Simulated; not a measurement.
# Structure: BiBr₃ monolayer

BiBr₃ monolayer; a = 7.013 Å in the plane. The picture shows the structure after relaxing cell and atoms with PBEsol with D3(BJ) dispersion.

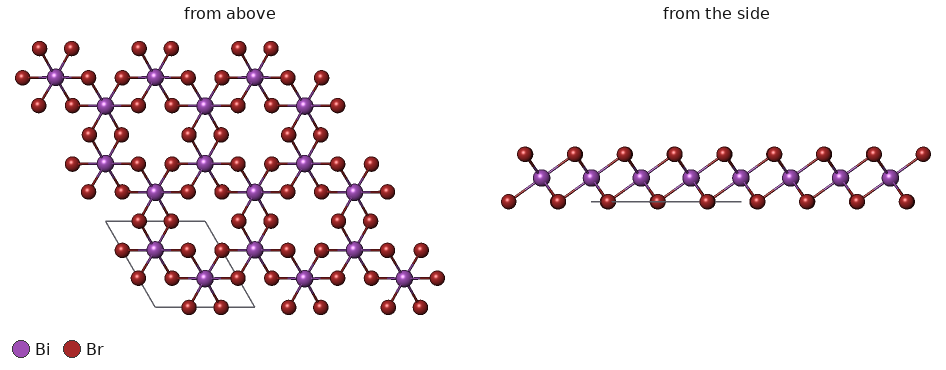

From bottom to top the planes hold Br, Bi, Br, and the layer measures 3.34 Å from the lowest to the highest nuclei. Each Bi has six Br neighbours, 2.86 Å away, at the corners of an octahedron. Seen from above, the upper and lower neighbours of Bi show at different places, turned by about 60°, which tells the octahedron from a prism.

Run time: 38 s on 4 threads of AMD EPYC 9R14 (Zen 4), shared host (cell relaxation, PBEsol-D3(BJ), BiBr3, 8 atoms, k-mesh 6×6×1, cutoff 420 eV).
